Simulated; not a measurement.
## TcF2 (1T sheet): Hubbard U and Hund's J by constrained RPA

Wanted: the parameters of a Hubbard-Kanamori model for TcF2 (1T sheet).

Program: an electronic-structure code. Level of theory: non-magnetic PBE, then constrained RPA, plane waves, PAW. Results are calculated unless marked as measured.

## Step 1: The starting structure

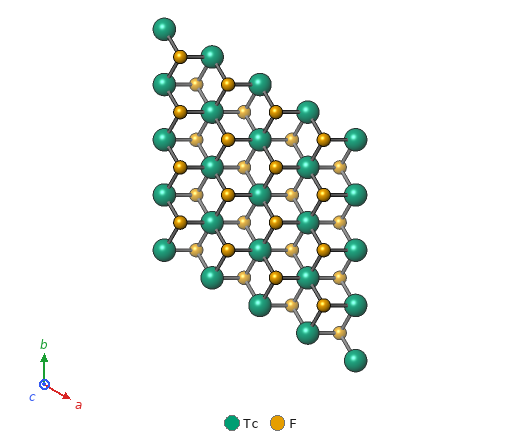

Start, viewed from above; technetium teal, fluorine orange. 4×4×1 cells are drawn. Some periodic images of atoms are drawn too.

The cell holds 3 atoms: 1 Tc and 2 F. Cell: a = 2.835 Å, b = 2.835 Å, c = 28.981 Å, α = 90.0°, β = 90.0°, γ = 120.0°. Vacuum lies along c.

The structure was relaxed with PBE. The structure was generated from a model, not taken from a measurement. At the settings of the band run the largest force is still 0.14 eV/Å. The runs that relaxed it are not among those shown. The program's search for lower electronic states was switched off, so nothing shows that the state found is the lowest. The default PAW set here is soft_2. Its files were made with PBE. The Coulomb interaction is cut off across the vacuum.

## Step 2: PBE bands and orbital weights

This step: DFT, PBE, plane waves, PAW.

The input, input.yaml:

```yaml
crystal:
  lattice:
    - [0.0, 2.00436414, 2.00436414]
    - [2.00436414, -2.00436414, 0.0]
    - [16.73236119, 16.73236119, -16.73236119]
  atoms:
    - { symbol: Tc, position: [0.0, 0.0, 0.320735268] }
    - { symbol: F, position: [0.3333333333, 0.6666666667, 0.3700311093] }
    - { symbol: F, position: [0.6666666667, 0.3333333333, 0.2714394266] }
  periodic: [true, true, false]
kpoints:
  mp_grid: { grid: [12, 12, 1] }
  band_path:
    path:
      - [0.0, 0.0, 0.0]
      - [0.5, 0.0, 0.0]
      - [0.33333333, 0.33333333, 0.0]
      - [0.0, 0.0, 0.0]
    npoints: 10
hamiltonian:
  xc: pbe
scf:
  occupations: { method: gaussian, width: 0.08 }
  n_extra_bands: 19
  max_iter: 150
  lower_state_search: "off"
output:
  eigenvalues: true
  forces: true
  stress: true
  fatbands: true
  write_density: true
  write_potential: true
  elf: true
  volumetric_format: npy
```

On the command line:

```console
> dft run input.yaml --threads 4 --pin off --max-ram 14745MiB --backend cpu --events-out ev --progress --plain --runs-dir out
```

Numbers of over 12 decimals in the logs are rounded to 6 here.

The log of the run:

```text
scf.n_extra_bands = 19 over 15 filled bands (N_el = 29.0): the run solves 34 bands
Engine: dft, aarch64-unknown-linux-gnu
Pseudopotentials: kind: paw
Pseudopotential: Tc, paw, valence charge 15, recommended cutoff 500 eV (normal), Tc.paw
Pseudopotential: F, paw, valence charge 7, recommended cutoff 420 eV (normal), F.paw
Functional definition: PBE
  parameter kappa = 0.804
  parameter beta = 0.066725
  exchange = pbe_x(kappa = kappa, mu = beta*pi^2/3)
  correlation = pbe_c(beta = beta)
Crystal: 3 atoms, lattice volume = 201.666 Å³
Basis set: ecut = 500 eV, 5085 PW (Γ), exchange–correlation on 48×48×432 points (8 copies of the dense FFT grid, shifted against one another)
Bands: 34, of which v1, the nominal top of the filled ones, is band 15 counted from 1 (14 counted from 0)
Symmetry: 12 space group operations
Space group: P-3m1 (ITA 164), of the structure as read, at distance tolerance 5.9e-5 Å
k-points: 19 of 144
Non-local potential: Tc, projectors of the file, l = 0: 3, l = 1: 3, l = 2: 2, l = 3: 2
Non-local potential: F, projectors of the file, l = 0: 2, l = 1: 2, l = 2: 1
PAW form: soft (Blöchl's): semilocal exchange-correlation on the pseudo side does not see the compensation charge
PAW one-centre angular grid: Tc, 590 points (default); XC on 64 Gauss nodes
PAW one-centre angular grid: F, 110 points (default); XC on 64 Gauss nodes
Initial density: superposition of atomic densities (neutral atoms: chi_scale 0, normalization atom)
Initial wavefunctions: pseudopotential atomic-orbital guess
Functional: x = pbe(κ = 0.804, μ = 0.219515), c = pbe(β = 0.066725)
SCF iter   1: F=—  HF=-7012.735376 eV  |F-HF|=—  |Δ(HF+E_count)|=         —  Δρ=4.69e-2  dr2=2.15e0  ethr=3.10e-3  ⟨swp⟩=10.6  Hψ=4839  notcnv=0  defer=139
preconditioner: auto → LDOS  [metal: Δε(μ)=0.012 eV  Ē_g=20.754 eV  σ=0.080 eV  W_gap=0.09  n_scr=18 (ndim 8)  ℏωp=12.0 eV  f_vac=0.801  D(μ)=5.36/eV (n_scr^D=20)  β→1.0]
SCF iter   2: F=—  HF=-7012.345878 eV  |F-HF|=—  |Δ(HF+E_count)|=   3.89e-1  Δρ=1.99e-2  dr2=4.38e-1  ethr=3.10e-3  ⟨swp⟩=3.1  Hψ=1413  notcnv=0  defer=203
SCF iter   3: F=—  HF=-7012.289482 eV  |F-HF|=—  |Δ(HF+E_count)|=   5.64e-2  Δρ=1.12e-2  dr2=1.69e-1  ethr=1.51e-3  ⟨swp⟩=3.4  Hψ=1204  notcnv=0  defer=203
SCF iter   4: F=—  HF=-7012.258830 eV  |F-HF|=—  |Δ(HF+E_count)|=   3.07e-2  Δρ=6.35e-3  dr2=6.19e-2  ethr=5.82e-4  ⟨swp⟩=3.1  Hψ=1017  notcnv=0  defer=204
SCF iter   5: F=—  HF=-7012.250677 eV  |F-HF|=—  |Δ(HF+E_count)|=   8.15e-3  Δρ=1.97e-3  dr2=1.14e-2  ethr=2.14e-4  ⟨swp⟩=2.9  Hψ=947  notcnv=0  defer=204
SCF iter   6: F=—  HF=-7012.248678 eV  |F-HF|=—  |Δ(HF+E_count)|=   2.00e-3  Δρ=1.01e-3  dr2=2.42e-3  ethr=3.94e-5  ⟨swp⟩=3.5  Hψ=1069  notcnv=0  defer=210
SCF iter   7: F=—  HF=-7012.248300 eV  |F-HF|=—  |Δ(HF+E_count)|=   3.77e-4  Δρ=2.88e-4  dr2=9.88e-5  ethr=8.34e-6  ⟨swp⟩=3.0  Hψ=807  notcnv=0  defer=210
SCF iter   8: F=—  HF=-7012.248419 eV  |F-HF|=—  |Δ(HF+E_count)|=   1.19e-4  Δρ=5.97e-5  dr2=2.98e-6  ethr=3.41e-7  ⟨swp⟩=3.5  Hψ=1210  notcnv=0  defer=210
SCF iter   9: F=—  HF=-7012.248419 eV  |F-HF|=—  |Δ(HF+E_count)|=   4.29e-7  Δρ=1.64e-5  dr2=2.16e-7  ethr=1.03e-8  ⟨swp⟩=3.7  Hψ=985  notcnv=0  defer=210
SCF iter  10: F=-7012.248419 eV  HF=-7012.248419 eV  |F-HF|=1.02e-8  |Δ(HF+E_count)|=   2.62e-7  Δρ=1.17e-6  dr2=1.99e-9  ethr=3.45e-10  ⟨swp⟩=34.4  Hψ=8839  notcnv=0
SCF 1 converged in 10 iterations: F = -7012.248419 eV  dr2 = 1.99e-9
  greatest PAW one-centre occupation: 0.989 electrons in one spin orbital (limit 2), on the Tc atom at site 0 (counted from 0), in its partial waves of l = 0
NSCF: frozen V_eff on 31 k-points
WARN: The input density's exchange-correlation potential varies sharply where the density is thin. Do not read a vacuum level from v_tot or v_xc, or from such a field of the output density. On a cell that repeats whose density bears no net charge and no dipole along the vacuum's axis use v_es (v_loc + v_h of the components); under efield.dipole_correction with no amplitude use v_es + v_field, which holds any external [...]
SCF converged after 10 iterations
Free energy (F): -7012.248419 eV
Harris-Foulkes:  -7012.248419 eV  (|F-HF|=1.02e-8)
Internal energy: -7012.232356 eV  (E = F + TS)
E sigma→0 (E₀):  -7012.240387 eV
Entropy (-TS):   -0.016063 eV (-5.354 meV/atom)
Fermi energy:    -4.742617 eV
--- Per-component energies (eV) ---
  E_band       = -721.048104
  E_kinetic    = 1036.430224
  E_local      = -68085.685481  (includes V_loc(G=0)·N_el)
  E_nonlocal   = 434.108333
  E_hartree    = 33320.749758
  E_xc         = -396.455397
  E_vxc        = -495.990851  (∫ρ·V_xc dr)
  E_paw        = -3678.925162  (= ΣΔE_a)
  E_vpaw       = -251.417944  (= ΣTr[D̂ρ^β])
  E_aug_tail   = 0.002108  (compensation charges beyond the density's cutoff)
  E_ewald      = 30357.543261
  E_smearing   = -0.016063  (= −TS)
  E_closure    = -0.000000  (closes the sum)
  Σ components = -7012.248419   (vs F -7012.248419, Δ=0.00e0)
--- Forces (eV/Å), atoms counted from 1 ---
  atom   1  Tc     0.00000000     0.00000000    -0.00000000
  atom   2  F     -0.08029793    -0.08029793     0.08029793
  atom   3  F      0.08029793     0.08029793    -0.08029793
  max |Σ_I F_I| component: 1.39e-17 eV/Å
--- 2D stress c σ (N/m, compression-positive) ---
        0.286894      -0.143447       0.143447
       -0.143447       0.286894       0.143447
        0.143447       0.143447       0.286894
  P = ½ c Tr σ = 0.4303 N/m
--- Band table (eV; the first three rows and the last of 19) ---
  k-point 0: bands = [... 11 lower, -11.0288, -8.0244, -6.6664, -6.6664, -4.5191, -4.5191, -3.4754, -0.6735 (-0.6740°), ... 15 higher]
  k-point 1: bands = [... 11 lower, -11.0861, -7.9342, -6.7852, -6.5268, -4.6070, -4.4797, -3.2098, -0.4351 (-0.4358°), ... 15 higher]
  k-point 2: bands = [... 11 lower, -11.2164, -7.8260, -6.8875, -6.1215, -4.7270, -4.3740, -2.5201, 0.1713 (0.1702°), ... 15 higher]
  k-point 18: bands = [... 11 lower, -12.1128, -6.4272, -6.4272, -5.1671, -4.0767, -4.0767, 5.4325, 5.6077, ... 15 higher]
  ° read free of the cell's end (the report's vacuum.weakly_bound_levels)
```

Run time: 8.3 s. Hardware: 4 threads of Arm Neoverse V1, shared host; peak memory 0.63 GiB.

In the SCF lines HF is the Harris–Foulkes energy and dr2 the Hartree energy of the density residual, in eV; the loop may stop once dr2 is under the threshold and the program's other checks hold. Hψ counts applications of the Hamiltonian.

Electronic bands along the path, in eV, zero at the Fermi level:

| point | band 12 | band 13 | band 14 | band 15 | band 16 | band 17 | band 18 | band 19 |
| --- | --- | --- | --- | --- | --- | --- | --- | --- |
| Γ | -6.29 | -3.28 | -1.92 | -1.92 | 0.22 | 0.22 | 1.27 | 4.07 |
| M | -6.67 | -4.08 | 0.26 | 0.42 | 0.42 | 1.26 | 5.29 | 9.77 |
| K | -7.37 | -1.68 | -1.68 | -0.42 | 0.67 | 0.67 | 10.18 | 10.35 |
| Γ | -6.29 | -3.28 | -1.92 | -1.92 | 0.22 | 0.22 | 1.27 | 4.07 |

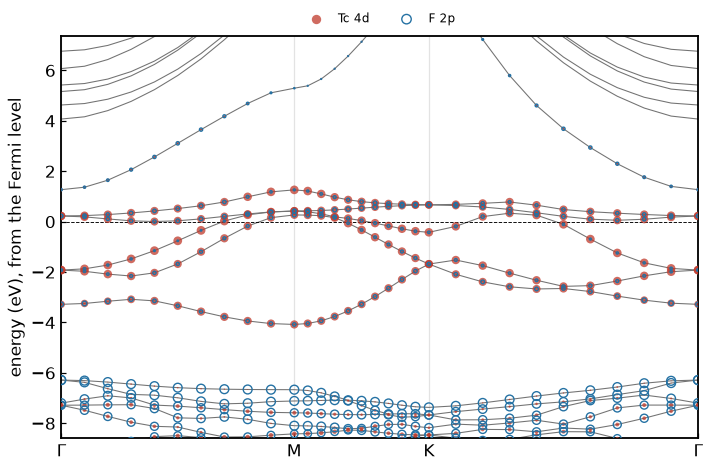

Electronic bands along the path; dots are coloured as in the legend, and their area grows with the weight.

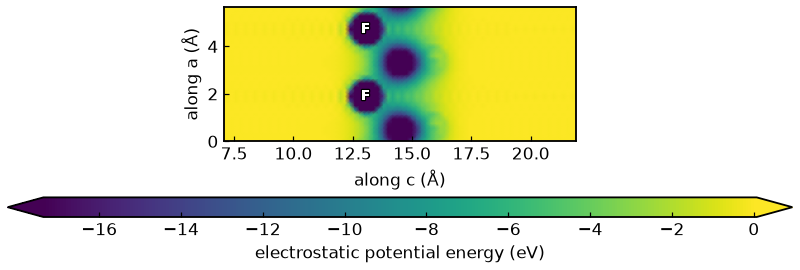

Electrostatic potential energy in the ca plane at fractional y = 0.333, with atoms of F within 0.2 Å of it. With pseudopotentials it is smooth inside the atoms' cores, unlike the true potential. The far vacuum is left out of the map.

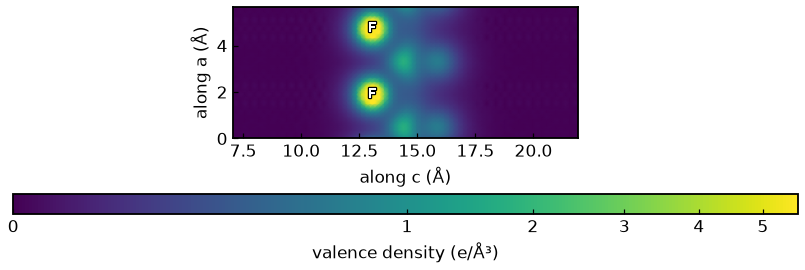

Valence density in the ca plane at fractional y = 0.333, with atoms of F within 0.2 Å of it. It is the smooth field of the valence electrons, not physical close to the nuclei. The colour scale is stretched toward low values. The far vacuum is left out of the map.

## Step 3: Constrained RPA: Tc d, bands v3 to c2, 6×6×1 mesh, medium accuracy

Constrained RPA screens the interaction with every transition except those inside the target bands, which a later many-body model would treat itself.

This step: constrained RPA on PBE, plane waves, PAW.

input.yaml, the sections that differ from step 2:

```yaml
kpoints:
  mp_grid: { grid: [12, 12, 1] }
output:
  crpa:
    kmesh: [6, 6, 1]
    target_bands: [v3, c2]
    projections: [{ species: Tc, l: d, shell: 4 }]
  local_orbitals:
    kmesh: [12, 12, 1]
    orbitals: [{ species: Tc, l: d, shell: 4 }]
    window: { bands: [v3, c2] }
    seedname: lo
# crystal, hamiltonian, scf: as in step 2
```

The log of the run:

```text
[...]
Crystal: 3 atoms, lattice volume = 201.666 Å³
Basis set: ecut = 500 eV, 5085 PW (Γ)
Bands: 34, of which v1, the nominal top of the filled ones, is band 15 counted from 1 (14 counted from 0)
Symmetry: 12 space group operations
[...]
k-points: 19 of 144
[...]
SCF iter   1: F=—  HF=-7012.735572 eV  |F-HF|=—  |Δ(HF+E_count)|=         —  Δρ=4.69e-2  dr2=2.15e0  ethr=3.10e-3  ⟨swp⟩=10.6  Hψ=4839  notcnv=0  defer=139
[...]
SCF iter  10: F=-7012.248466 eV  HF=-7012.248466 eV  |F-HF|=1.10e-10  |Δ(HF+E_count)|=   1.92e-7  Δρ=1.71e-6  dr2=3.95e-9  ethr=3.45e-10  ⟨swp⟩=23.0  Hψ=6103  notcnv=0
SCF 1 converged in 10 iterations: F = -7012.248466 eV  dr2 = 3.95e-9
[...]
NSCF: frozen V_eff on 22 k-points
[...]
cRPA screening: q 1/36
cRPA screening: q 2/36
cRPA screening: q 8/36 (q-point 3)
cRPA screening: q 14/36 (q-point 4)
cRPA screening: q 17/36 (q-point 8)
cRPA screening: q 23/36 (q-point 9)
cRPA screening: q 35/36 (q-point 15)
SCF converged after 10 iterations
Free energy (F): -7012.248466 eV
[...]
Internal energy: -7012.232404 eV  (E = F + TS)
E sigma→0 (E₀):  -7012.240435 eV
Entropy (-TS):   -0.016062 eV (-5.354 meV/atom)
Fermi energy:    -4.742522 eV
[...]
--- Band table (eV; the first three rows and the last of 19) ---
  k-point 0: bands = [... 11 lower, -11.0287, -8.0243, -6.6663, -6.6663, -4.5190, -4.5190, -3.4752, -0.6736, ... 15 higher]
  k-point 1: bands = [... 11 lower, -11.0860, -7.9341, -6.7851, -6.5267, -4.6069, -4.4797, -3.2096, -0.4359, ... 15 higher]
  k-point 2: bands = [... 11 lower, -11.2162, -7.8259, -6.8874, -6.1214, -4.7269, -4.3739, -2.5199, 0.1694, ... 15 higher]
  k-point 18: bands = [... 11 lower, -12.1126, -6.4271, -6.4271, -5.1670, -4.0766, -4.0766, 5.4326, 5.6079, ... 15 higher]
  the weakly bound empty levels are not read free of the cell's end (no_gap_told)
--- cRPA (band scheme, projected local orbitals): target bands 13..17 (1-based), 5 Wannier function(s), 6×6×1 mesh, 34 bands' worth read of 39 solved, ecut_chi 136.0 eV, v(q+G=0) probe_charge, pair densities all_electron ---
  bands read: the sum over 34 bands ends inside a degenerate multiplet in 2 slots, whose members it reads at an even weight; the widest, k=14: bands 34 to 35 (counted from 1) at 1/2 each
  χ-basis size per q: N_G = 709..745
  window electrons = 5.0000, filled by tetrahedron_uncorrected; constrained ε̄⁻¹(q = 0, 0) head = 0.764449; min gauge Gram eig = 0.6678
  Kanamori averages over each shell's own Wannier functions (sites counted from 0, functions from 1):
    Site 0, 4D, 5 of 5 d orbitals (Wannier functions 1, 2, 3, 4, 5; wannier90's mr 1, 2, 3, 4, 5):
      screened: U = 5.4505 eV, U' = 4.6923 eV, J = 0.3705 eV
      screened d-shell averages: U_bar = F0 = 4.8440 eV, J_bar = 0.5221 eV
      screened, to within: U = 1.2e-2 eV, U' = 1.2e-2 eV, J = 4.8e-4 eV
      screened d-shell averages, to within: U_bar = 1.1e-2 eV, J_bar = 6.9e-4 eV
      bare: V = 13.7765 eV, V' = 12.7346 eV, J = 0.4949 eV
      bare d-shell averages: V_bar = F0 = 12.9429 eV, J_bar = 0.7032 eV
  Hermiticity witness max|P − P†| over intra, direct and exchange elements: 1.69e-14 eV (screened), 3.55e-15 eV (bare)
  Reality witness max|Im| over intra, direct and exchange elements: 1.32e-16 eV (screened), 4.09e-17 eV (bare)
```

The job ended after 2.6 min (4 threads; peak memory 1.6 GiB; 9.7 min of CPU time).

Numbers from this step:

```
U                                                 : 5.451 eV
U prime (inter-orbital)                           : 4.692 eV
J                                                 : 0.3705 eV
bare V                                            : 13.78 eV
bare J                                            : 0.4949 eV
stated bound on U                                 : 0.01136 eV
U over bare V                                     : 0.3956
electrons in the window                           : 5.000
head of the constrained inverse dielectric matrix : 0.7644
least eigenvalue of the projection's overlap      : 0.6678
target functions                                  : 5
bands in the sums                                 : 34
r.m.s. miss of the model bands                    : 2.86e-4 eV
width of the target bands                         : 5.340 eV
weight of the projected orbitals in the window    : 0.8419
```

On the Tc d shell, screening brings the on-site interaction from 13.8 eV down to U = 5.45 eV.

Kanamori averages over each shell's functions. Crpa shells, by row:

| site | element | shell | orbitals | U (eV) | U' (eV) | J (eV) | bare V (eV) | bare V' (eV) | bare J (eV) | bound on U (eV) |
| --- | --- | --- | --- | --- | --- | --- | --- | --- | --- | --- |
| 1 | Tc | 4D | 5 | 5.451 | 4.692 | 0.3705 | 13.78 | 12.73 | 0.4949 | 0.01136 |

Density-density elements U_iijj, eV. U matrix, by row:

| orbital | Tc1 dz2 | Tc1 dxz | Tc1 dyz | Tc1 dx2-y2 | Tc1 dxy |
| --- | --- | --- | --- | --- | --- |
| Tc1 dz2 | 5.42 | 4.819 | 4.819 | 4.541 | 4.553 |
| Tc1 dxz | 4.819 | 5.471 | 4.667 | 4.641 | 4.667 |
| Tc1 dyz | 4.819 | 4.667 | 5.471 | 4.641 | 4.667 |
| Tc1 dx2-y2 | 4.541 | 4.641 | 4.641 | 5.42 | 4.907 |
| Tc1 dxy | 4.553 | 4.667 | 4.667 | 4.907 | 5.471 |

Exchange elements U_ijji, eV. J matrix, by row:

| orbital | Tc1 dz2 | Tc1 dxz | Tc1 dyz | Tc1 dx2-y2 | Tc1 dxy |
| --- | --- | --- | --- | --- | --- |
| Tc1 dz2 | - | 0.303 | 0.303 | 0.44 | 0.434 |
| Tc1 dxz | 0.303 | - | 0.395 | 0.39 | 0.395 |
| Tc1 dyz | 0.303 | 0.395 | - | 0.39 | 0.395 |
| Tc1 dx2-y2 | 0.44 | 0.39 | 0.39 | - | 0.259 |
| Tc1 dxy | 0.434 | 0.395 | 0.395 | 0.259 | - |

Projected local orbitals of the target window. The electronic bands at the labelled points (eV, zero at the Fermi level; # counts the bands kept):

| point | #1 | #2 | #3 | #4 | #5 |
| --- | --- | --- | --- | --- | --- |
| Γ | -3.28 | -1.92 | -1.92 | 0.22 | 0.22 |
| M | -4.08 | 0.26 | 0.42 | 0.42 | 1.26 |
| K | -1.68 | -1.68 | -0.42 | 0.67 | 0.67 |
| Γ | -3.28 | -1.92 | -1.92 | 0.22 | 0.22 |

The same for Kohn-Sham, solved directly:

| point | #1 | #2 | #3 | #4 | #5 |
| --- | --- | --- | --- | --- | --- |
| Γ | -3.28 | -1.92 | -1.92 | 0.22 | 0.22 |
| M | -4.08 | 0.26 | 0.42 | 0.42 | 1.26 |
| K | -1.68 | -1.68 | -0.42 | 0.67 | 0.67 |
| Γ | -3.28 | -1.92 | -1.92 | 0.22 | 0.22 |

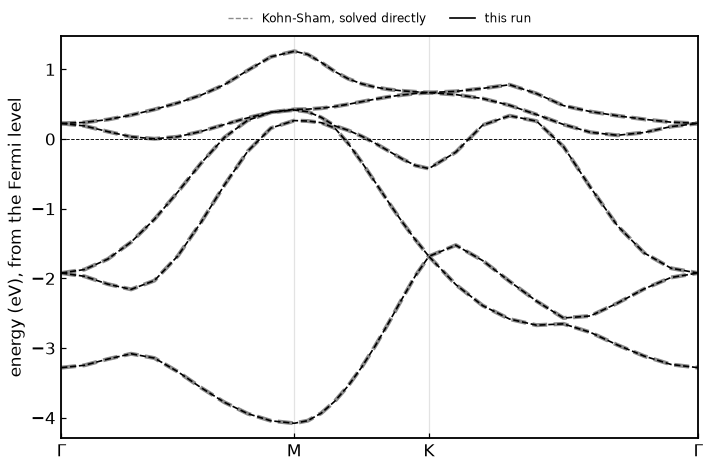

Electronic bands along the path; dashed: Kohn-Sham, solved directly.

Onsite levels, by row:

| orbital | level less Fermi level (eV) |
| --- | --- |
| Tc1 dz2 | 0.4235 |
| Tc1 dxz | -1.535 |
| Tc1 dyz | -1.535 |
| Tc1 dx2-y2 | 0.4235 |
| Tc1 dxy | -1.535 |

Largest distinct elements between sites. Hoppings, by row:

| from | to | cell | distance (Å) | t (eV) |
| --- | --- | --- | --- | --- |
| Tc1 dyz | Tc1 dyz | 1 0 0 | 2.835 | -0.8931 |
| Tc1 dxy | Tc1 dxy | -1 0 0 | 2.835 | 0.2213 |
| Tc1 dxz | Tc1 dyz | 0 -1 0 | 2.835 | -0.1743 |
| Tc1 dz2 | Tc1 dz2 | 0 1 0 | 2.835 | -0.1553 |
| Tc1 dxy | Tc1 dz2 | 0 1 0 | 2.835 | -0.1526 |
| Tc1 dxz | Tc1 dx2-y2 | 1 1 0 | 2.835 | -0.1322 |
| Tc1 dx2-y2 | Tc1 dx2-y2 | -1 -1 0 | 2.835 | -0.1161 |
| Tc1 dyz | Tc1 dz2 | 1 0 0 | 2.835 | -0.0763 |
| Tc1 dx2-y2 | Tc1 dz2 | 1 1 0 | 2.835 | -0.0679 |
| Tc1 dxy | Tc1 dxy | 0 2 0 | 5.669 | 0.0663 |
| Tc1 dxy | Tc1 dyz | 0 -1 0 | 2.835 | 0.0596 |
| Tc1 dx2-y2 | Tc1 dx2-y2 | 0 2 0 | 5.669 | 0.0407 |

(Part 1 of 2 ends here.)

[Paths, hosts, dates, memory and timing lines, banners, echoed tables and standing remarks are left out of the program output.]

[Logs are printed without paths, hosts, clocks, repeated set-up lines and the standing remarks that a program may print on its own settings, such as how far it seeks lower states.]

[Runs of the session that timed out or met a known fault of the program may be left out.]

[Hosts, paths, dates, database ids (printed as entryN), source tags and the programs' standing remarks are cut or masked in the printed files.]
